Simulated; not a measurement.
## Current across vacuum gaps: Re(0001) / 4.0 Å vacuum / Re(0001) and others

Wanted: the decay constant and apparent barrier from a series of gaps about Re(0001) / 4.0 Å vacuum / Re(0001).

Method: plane-wave DFT, PBE, PAW files; density and current solved under bias between two reservoirs (Landauer), atoms on ideal sites; PAW set soft_1.

## 1. The starting structure

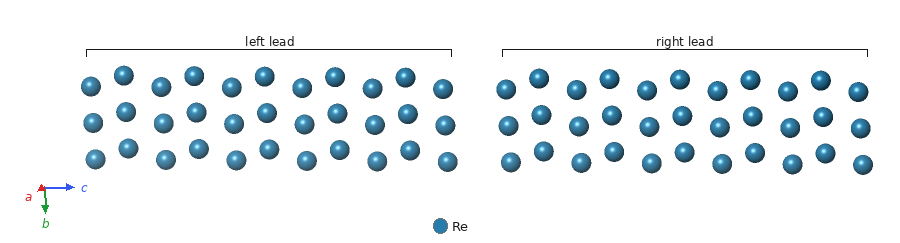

The starting structure, seen from the side, with the c axis across the page (rhenium blue). 1×3×1 cells are drawn.

The cell holds 22 atoms: 22 Re. Its edges and angles: a = 2.761 Å, b = 2.761 Å, c = 62.582 Å, α = 90.0°, β = 90.0°, γ = 120.0°. It derives from Re. Regions: left lead, 11 atoms (11 Re); right lead, 11 atoms (11 Re). Vacuum lies along c.

## 2. Gap of 4.0 Å

The density is solved on a 8×8 mesh with one point along the slab's normal, since vacuum closes the cell; the transmission takes a finer 18×18 mesh, because tunnelling weighs small parts of the zone. The current is taken at 300 K, and the energy step of 0.036 eV resolves that Fermi function; the density is filled with the wider smearing of 0.1 eV, which the coarser mesh needs. The outer part of each lead acts as a reservoir.

Input file input.yaml:

```yaml
crystal:
  lattice:
    - [2.7608, 0.0, 0.0]
    - [-1.3804, 2.3909229348, 0.0]
    - [0.0, 0.0, 62.582]
  atoms:
    - { symbol: Re, position: [0.3333333333, 0.6666666667, 0.1118532485] }
    - { symbol: Re, position: [0.6666666667, 0.3333333333, 0.1474721166] }
    - { symbol: Re, position: [0.3333333333, 0.6666666667, 0.1830909846] }
    - { symbol: Re, position: [0.6666666667, 0.3333333333, 0.2187098527] }
    - { symbol: Re, position: [0.3333333333, 0.6666666667, 0.2543287207] }
    - { symbol: Re, position: [0.6666666667, 0.3333333333, 0.2899475888] }
    - { symbol: Re, position: [0.3333333333, 0.6666666667, 0.3255664568] }
    - { symbol: Re, position: [0.6666666667, 0.3333333333, 0.3611853249] }
    - { symbol: Re, position: [0.3333333333, 0.6666666667, 0.3968041929] }
    - { symbol: Re, position: [0.6666666667, 0.3333333333, 0.4324230609] }
    - { symbol: Re, position: [0.3333333333, 0.6666666667, 0.468041929] }
    - { symbol: Re, position: [0.3333333333, 0.6666666667, 0.531958071] }
    - { symbol: Re, position: [0.6666666667, 0.3333333333, 0.5675769391] }
    - { symbol: Re, position: [0.3333333333, 0.6666666667, 0.6031958071] }
    - { symbol: Re, position: [0.6666666667, 0.3333333333, 0.6388146751] }
    - { symbol: Re, position: [0.3333333333, 0.6666666667, 0.6744335432] }
    - { symbol: Re, position: [0.6666666667, 0.3333333333, 0.7100524112] }
    - { symbol: Re, position: [0.3333333333, 0.6666666667, 0.7456712793] }
    - { symbol: Re, position: [0.6666666667, 0.3333333333, 0.7812901473] }
    - { symbol: Re, position: [0.3333333333, 0.6666666667, 0.8169090154] }
    - { symbol: Re, position: [0.6666666667, 0.3333333333, 0.8525278834] }
    - { symbol: Re, position: [0.3333333333, 0.6666666667, 0.8881467515] }
kpoints:
  mp_grid: { grid: [8, 8, 1] }
hamiltonian:
  xc: pbe
  pseudopotentials: { kind: paw, paw: { folder: soft_1 } }
scf:
  occupations: { method: fermi_dirac, width: 0.1 }
  max_iter: 80
output:
  current_voltage:
    leads: [[4, 6], [15, 17]]
    bias: [0.4, 0.8]
    kmesh: [18, 18]
    de: 0.036
    electrode_ends: [10, 11]
  write_potential: true
  write_density: true
  volumetric_format: npy
  elf: true
```

On the command line:

```bash
> dft run input.yaml --threads 4 --pin off --max-ram 15360MiB --backend cpu --events-out ev --progress --plain --runs-dir out
```

Numbers of over 12 decimals in the logs are rounded to 6 here.

The log of the run:

```text
Engine: dft, aarch64-unknown-linux-gnu
Pseudopotentials: kind: paw
Pseudopotential: Re, paw, valence charge 15, recommended cutoff 420 eV (normal), soft_1/Re.paw
Functional definition: PBE
  parameter kappa = 0.804
  parameter beta = 0.066725
  exchange = pbe_x(kappa = kappa, mu = beta*pi^2/3)
  correlation = pbe_c(beta = beta)
Crystal: 22 atoms, lattice volume = 413.095 Å³
Basis set: ecut = 420 eV, 8087 PW (Γ)
Bands: 198, of which v1, the nominal top of the filled ones, is band 165 counted from 1 (164 counted from 0)
Symmetry: 12 space group operations
Space group: P-6m2 (ITA 187), of the structure as read, at distance tolerance 7.4e-5 Å
k-points: 10 of 64 (time reversal used)
Non-local potential: Re, projectors of the file, l = 0: 3, l = 1: 2, l = 2: 2, l = 3: 1
PAW form: soft (Blöchl's): semilocal exchange-correlation on the pseudo side does not see the compensation charge
PAW one-centre angular grid: Re, 590 points (default); XC on 64 Gauss nodes
Initial density: superposition of atomic densities (neutral atoms: chi_scale 0, normalization atom)
Initial wavefunctions: pseudopotential atomic-orbital guess
Functional: x = pbe(κ = 0.804, μ = 0.219515), c = pbe(β = 0.066725)
SCF iter   1: F=—  HF=-239127.067821 eV  |F-HF|=—  |Δ(HF+E_count)|=         —  Δρ=5.90e-2  dr2=2.06e2  ethr=3.10e-3  ⟨swp⟩=7.4  Hψ=8129  notcnv=0  defer=6
preconditioner: auto → LDOS  [metal: Δε(μ)=0.003 eV  Ē_g=5.615 eV  σ=0.100 eV  W_gap=0.01  n_scr=58 (ndim 8)  ℏωp=22.7 eV  f_vac=0.172  D(μ)=13.90/eV (n_scr^D=48)  β→1.0]
SCF iter   2: F=—  HF=-239123.714630 eV  |F-HF|=—  |Δ(HF+E_count)|=    3.35e0  Δρ=4.14e-2  dr2=1.15e2  ethr=3.10e-3  ⟨swp⟩=3.5  Hψ=4921  notcnv=0  defer=69
SCF iter   3: F=—  HF=-239120.375539 eV  |F-HF|=—  |Δ(HF+E_count)|=    3.34e0  Δρ=7.53e-3  dr2=5.05e0  ethr=3.10e-3  ⟨swp⟩=3.6  Hψ=4028  notcnv=0  defer=66
SCF iter   4: F=—  HF=-239120.289248 eV  |F-HF|=—  |Δ(HF+E_count)|=   8.63e-2  Δρ=2.61e-3  dr2=7.71e-1  ethr=1.53e-3  ⟨swp⟩=2.0  Hψ=2652  notcnv=0  defer=66
SCF iter   5: F=—  HF=-239120.281122 eV  |F-HF|=—  |Δ(HF+E_count)|=   8.13e-3  Δρ=1.51e-3  dr2=4.10e-2  ethr=2.34e-4  ⟨swp⟩=1.9  Hψ=2655  notcnv=0  defer=66
SCF iter   6: F=—  HF=-239120.276953 eV  |F-HF|=—  |Δ(HF+E_count)|=   4.17e-3  Δρ=4.07e-4  dr2=1.22e-2  ethr=1.24e-5  ⟨swp⟩=2.7  Hψ=3049  notcnv=0  defer=66
SCF iter   7: F=—  HF=-239120.276887 eV  |F-HF|=—  |Δ(HF+E_count)|=   6.56e-5  Δρ=2.05e-4  dr2=1.57e-3  ethr=3.70e-6  ⟨swp⟩=1.9  Hψ=2494  notcnv=0  defer=66
SCF iter   8: F=—  HF=-239120.276929 eV  |F-HF|=—  |Δ(HF+E_count)|=   4.21e-5  Δρ=6.69e-5  dr2=4.33e-4  ethr=4.77e-7  ⟨swp⟩=2.0  Hψ=2690  notcnv=0  defer=66
SCF iter   9: F=—  HF=-239120.276931 eV  |F-HF|=—  |Δ(HF+E_count)|=   1.63e-6  Δρ=2.35e-5  dr2=1.33e-4  ethr=1.31e-7  ⟨swp⟩=1.6  Hψ=2153  notcnv=0  defer=66
SCF iter  10: F=—  HF=-239120.276938 eV  |F-HF|=—  |Δ(HF+E_count)|=   7.00e-6  Δρ=6.15e-6  dr2=7.71e-7  ethr=4.02e-8  ⟨swp⟩=1.6  Hψ=2192  notcnv=0  defer=66
SCF iter  11: F=—  HF=-239120.278089 eV  |F-HF|=—  |Δ(HF+E_count)|=   1.15e-3  Δρ=2.68e-6  dr2=6.68e-8  ethr=3.03e-11  ⟨swp⟩=10.0  Hψ=7282  notcnv=0
SCF iter  12: F=-239120.278089 eV  HF=-239120.278089 eV  |F-HF|=1.05e-8  |Δ(HF+E_count)|=   3.17e-9  Δρ=9.46e-7  dr2=1.52e-8  ethr=2.02e-11  ⟨swp⟩=1.0  Hψ=4956  notcnv=0
SCF 1 converged in 12 iterations: F = -239120.278089 eV  dr2 = 1.52e-8
  greatest PAW one-centre occupation: 1.000 electrons in one spin orbital (limit 2), on the Re atom at site 17 (counted from 0), in its partial waves of l = 0
bias +0 V, iteration  1: dr2 2.32e-1 eV, mean Fermi level 17.8605 eV
bias +0 V, iteration  2: dr2 2.16e-3 eV, mean Fermi level 17.8600 eV
bias +0 V, iteration  3: dr2 1.02e-3 eV, mean Fermi level 17.8609 eV
bias +0 V, iteration  4: dr2 3.24e-5 eV, mean Fermi level 17.8612 eV
bias +0 V, iteration  5: dr2 2.09e-6 eV, mean Fermi level 17.8615 eV
bias +0 V, iteration  6: dr2 1.88e-7 eV, mean Fermi level 17.8616 eV
bias +0 V, iteration  7: dr2 2.33e-8 eV, mean Fermi level 17.8617 eV
bias +0.4 V, iteration  1: dr2 2.83e2 eV, mean Fermi level 17.8672 eV
bias +0.4 V, iteration  2: dr2 4.19e1 eV, mean Fermi level 17.8559 eV
bias +0.4 V, iteration  3: dr2 5.49e-1 eV, mean Fermi level 17.8565 eV
bias +0.4 V, iteration  4: dr2 1.09e-2 eV, mean Fermi level 17.8562 eV
bias +0.4 V, iteration  5: dr2 7.23e-4 eV, mean Fermi level 17.8564 eV
bias +0.4 V, iteration  6: dr2 2.30e-4 eV, mean Fermi level 17.8565 eV
bias +0.4 V, iteration  7: dr2 1.04e-5 eV, mean Fermi level 17.8565 eV
bias +0.4 V, iteration  8: dr2 1.51e-6 eV, mean Fermi level 17.8565 eV
bias +0.4 V, iteration  9: dr2 1.49e-7 eV, mean Fermi level 17.8565 eV
bias +0.4 V, iteration 10: dr2 1.69e-8 eV, mean Fermi level 17.8565 eV
bias +0.8 V, iteration  1: dr2 7.91e-1 eV, mean Fermi level 17.8541 eV
bias +0.8 V, iteration  2: dr2 2.82e-1 eV, mean Fermi level 17.8557 eV
bias +0.8 V, iteration  3: dr2 1.96e-2 eV, mean Fermi level 17.8568 eV
bias +0.8 V, iteration  4: dr2 2.65e-4 eV, mean Fermi level 17.8571 eV
bias +0.8 V, iteration  5: dr2 1.75e-4 eV, mean Fermi level 17.8568 eV
bias +0.8 V, iteration  6: dr2 6.57e-6 eV, mean Fermi level 17.8568 eV
bias +0.8 V, iteration  7: dr2 1.68e-6 eV, mean Fermi level 17.8569 eV
bias +0.8 V, iteration  8: dr2 9.14e-8 eV, mean Fermi level 17.8569 eV
transmission: 152 of 1517 steps passed
transmission: 304 of 1517 steps passed
[...]
transmission: 1517 of 1517 steps passed
WARN: The output density's exchange-correlation potential varies sharply where the density is thin. Do not read a vacuum level from v_tot or v_xc, or from such a field of the output density. On a cell that repeats whose density bears no net charge and no dipole along the vacuum's axis use v_es (v_loc + v_h of the components); under efield.dipole_correction with no amplitude use v_es + v_field, which holds any externa [...]
SCF converged after 12 iterations
Free energy (F): -239120.278089 eV
Harris-Foulkes:  -239120.278089 eV  (|F-HF|=1.05e-8)
Internal energy: -239119.586621 eV  (E = F + TS)
E sigma→0 (E₀):  -239119.932355 eV
Entropy (-TS):   -0.691468 eV (-31.430 meV/atom)
Fermi energy:    17.853465 eV
--- Per-component energies (eV) ---
  E_band       = -3600.837090
  E_kinetic    = 11491.271510
  E_local      = -500793.461927  (includes V_loc(G=0)·N_el)
  E_nonlocal   = 1766.551738
  E_hartree    = 246820.808595
  E_xc         = -7837.291078
  E_vxc        = -6372.741513  (∫ρ·V_xc dr)
  E_paw        = -191501.211772  (= ΣΔE_a)
  E_vpaw       = -3334.001087  (= ΣTr[D̂ρ^β])
  E_aug_tail   = 0.001123  (compensation charges beyond the density's cutoff)
  E_ewald      = 200933.745190
  E_smearing   = -0.691468  (= −TS)
  E_closure    = 0.000000  (closes the sum)
  Σ components = -239120.278089   (vs F -239120.278089, Δ=0.00e0)
--- Band table (eV; the first three rows and the last of 10) ---
  k-point 0: bands = [... 161 lower, 16.7743, 16.7743, 16.9222, 16.9222, 16.9234, 16.9234, 17.0614, 17.0614, ... 29 higher]
  k-point 1: bands = [... 161 lower, 16.9131, 16.9143, 16.9794, 17.0131, 17.0666, 17.0684, 17.1007, 17.1304, ... 29 higher]
  k-point 2: bands = [... 161 lower, 17.2077, 17.4577, 17.4605, 17.7353, 17.7388, 17.8779, 18.0319, 18.0354, ... 29 higher]
  k-point 9: bands = [... 161 lower, 17.7093, 17.7976, 17.8078, 17.9979, 18.0123, 18.3714, 18.3947, 18.9548, ... 29 higher]
--- Current–voltage curve ---
  leads      : [4, 6] from 7.00 to 29.29 and [15, 17] from 33.29 to 55.58 Å, reservoirs outside 21.19 and 41.40
  electrodes : end at 29.29 and 33.29 Å
  density    : 298 bands, filled at a thermal energy of 1.000e-1 eV; current at 300 K
  bias (V)   current (A)   every other point   every other energy   edges, levels   drop (V)   electrons moved   misfit (meV)   iterations
        +0      0.0000e0            0.0000e0             0.0000e0        0.0000e0     +0.000            0.00e0           94.5   7
      +0.4     4.3249e-6           2.5678e-6            4.3084e-6       2.5196e-7     +0.336           8.74e-4          107.9   10
      +0.8     8.4924e-6           5.9887e-6            8.5039e-6       1.3264e-7     +0.704           5.67e-3          121.1   8
  At 0 V the conductance is 1.3366e-5 S, 2.0249e14 S/m².
```

Wall time 8.6 min (4 threads of Arm Neoverse V1, shared host); peak memory 3.2 GiB; 29 min of CPU time.

The column dr2 measures how far the density is from self-consistency, as an energy; F and HF (Harris–Foulkes) agree once it is small.

This step gave:

- free energy: -239120.2781 eV
- energy at zero smearing: -239119.9324 eV
- Fermi energy: 17.85 eV
- conductance at 0 V: 2.02e14 S/m²
- conductance at 0 V per cell: 0.1725 G₀
- current at 0.4 V: 4.32e-6 A
- voltage drop at 0.4 V: 0.3364 V
- current at 0.8 V: 8.49e-6 A
- voltage drop at 0.8 V: 0.7039 V
- cell area: 6.601 Å²
- I/V at the lowest positive bias, per cell: 0.1395 G₀

Cell area 6.601 Å². The current through one cell, I by bias:

```
bias (V)  current through one cell, I (μA)
   0.000                                 0
   0.400                              4.32
   0.800                              8.49
```

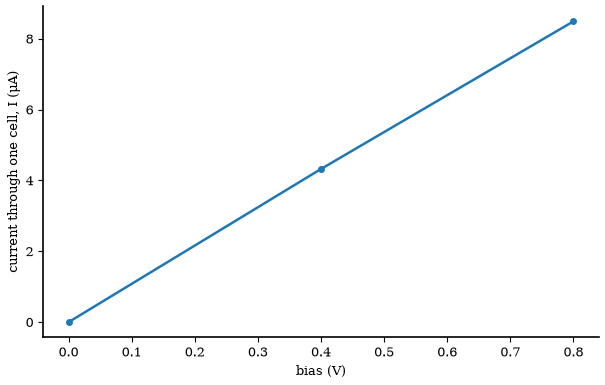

Current through one cell, I against bias.

Curves for up to five of the biases; the window between the two Fermi levels is ±V/2. Transmission per spin, zone mean against energy, zero at the mean Fermi level; read off at these points:

```csv
energy (eV),0 V,0.4 V,0.8 V
-0.684,-,-,0.129
-0.612,-,-,0.107
-0.540,-,-,0.141
-0.432,-,0.169,0.131
-0.360,-,0.132,0.109
-0.288,0.158,0.114,0.138
-0.216,0.122,0.107,0.126
-0.108,0.169,0.120,0.171
-0.072,0.187,0.145,0.201
-0.036,0.154,0.142,0.160
0.000,0.154,0.144,0.143
0.036,0.171,0.150,0.123
0.108,0.231,0.170,0.0988
0.216,0.254,0.150,0.145
0.252,0.266,0.184,0.147
0.288,0.245,0.184,0.150
0.360,-,0.209,0.156
0.432,-,0.241,0.201
0.540,-,-,0.195
0.612,-,-,0.213
0.684,-,-,0.212
```

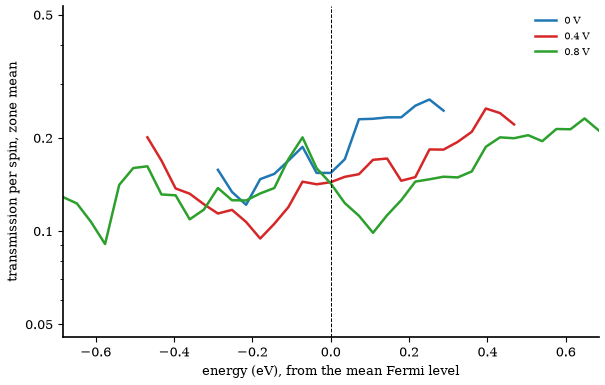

Transmission per spin, zone mean against energy.

The open channels of the leads at 0 V, zone mean by energy, zero at the Fermi level:

```csv
energy (eV),channels left,channels right
-0.288,1.42,1.42
-0.252,1.36,1.36
-0.216,1.46,1.46
-0.180,1.45,1.45
-0.144,1.41,1.41
-0.108,1.23,1.23
-0.072,1.32,1.32
-0.036,1.28,1.28
0.000,1.28,1.28
0.036,1.33,1.33
0.072,1.35,1.35
0.108,1.30,1.30
0.144,1.30,1.30
0.180,1.31,1.31
0.216,1.36,1.36
0.252,1.32,1.32
0.288,1.38,1.38
```

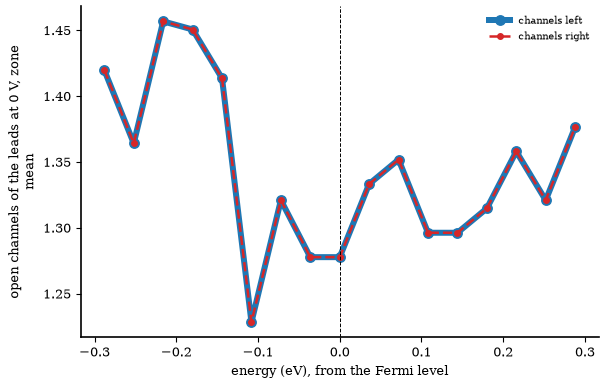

Open channels of the leads at 0 V, zone mean against energy.

Table of Hartree potential energy less that at 0 V, planar mean by z:

```
z (Å)  0.4 V (eV)  0.8 V (eV)
  2.5      0.0918       0.189
  5.0       0.182       0.369
  7.5       0.194       0.394
 10.0       0.194       0.395
 12.5       0.192       0.391
 15.0       0.188       0.384
 17.5       0.178       0.369
 20.0       0.170       0.356
 22.5       0.163       0.340
 25.0       0.148       0.326
 27.5       0.150       0.309
 30.0       0.115       0.302
 32.5     -0.0149      -0.131
 35.0      -0.135      -0.310
 37.5      -0.144      -0.325
 40.0      -0.164      -0.349
 42.5      -0.188      -0.380
 45.0      -0.189      -0.381
 47.5      -0.198      -0.395
 50.0      -0.203      -0.401
 52.5      -0.205      -0.404
 55.0      -0.204      -0.403
 57.5      -0.193      -0.384
 60.0      -0.106      -0.209
 62.5    -0.00885     -0.0138
```

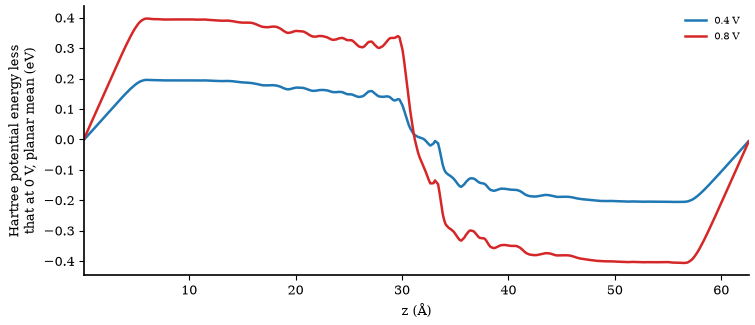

Hartree potential energy less that at 0 V, planar mean against z.

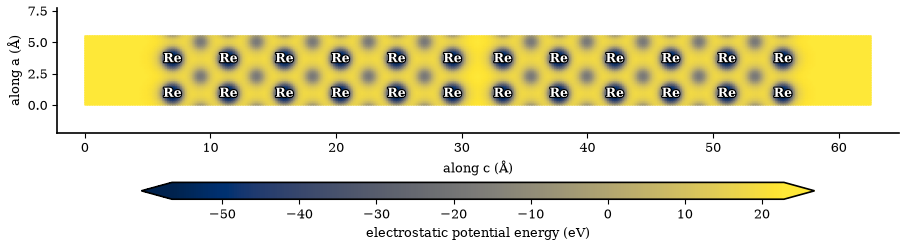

Electrostatic potential energy in the ca plane at fractional y = 0.667, with atoms of Re within 0.2 Å of it. With pseudopotentials it is smooth inside the atoms' cores, unlike the true potential.

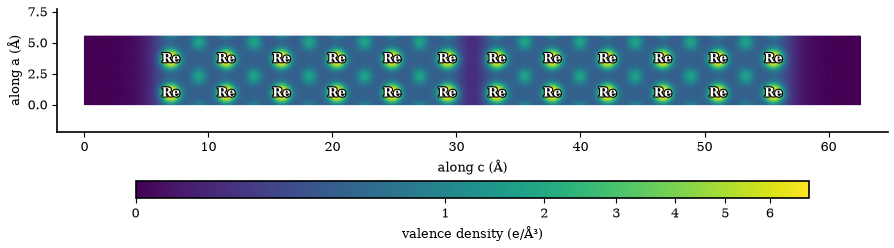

Valence density in the ca plane at fractional y = 0.667, with atoms of Re within 0.2 Å of it. It is the smooth field of the valence electrons, not physical close to the nuclei. The colour scale is stretched toward low values.

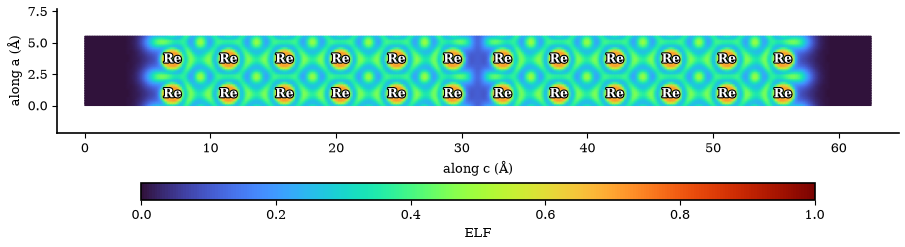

ELF in the ca plane at fractional y = 0.667, with atoms of Re within 0.2 Å of it. It is the smooth field of the valence electrons, not physical close to the nuclei.

I/V at 0.4 V is 0.1395 G0 per cell.

By hand: at 0.8 V the transmission averages 0.139 per spin between −V/2 and V/2, so I ≈ G0 T V = 7.748×10⁻⁵ S × 0.139 × 0.8 V = 8.6e-6 A, against 8.5e-6 A from the program's sum.

(Part 1 of 2 ends here.)

[Logs are printed without paths, hosts, clocks, repeated set-up lines and the standing remarks that a program may print on its own settings, such as how far it seeks lower states.]

[Hosts, paths, dates, database ids (printed as entryN), source tags and the programs' standing remarks are cut or masked in the printed files.]
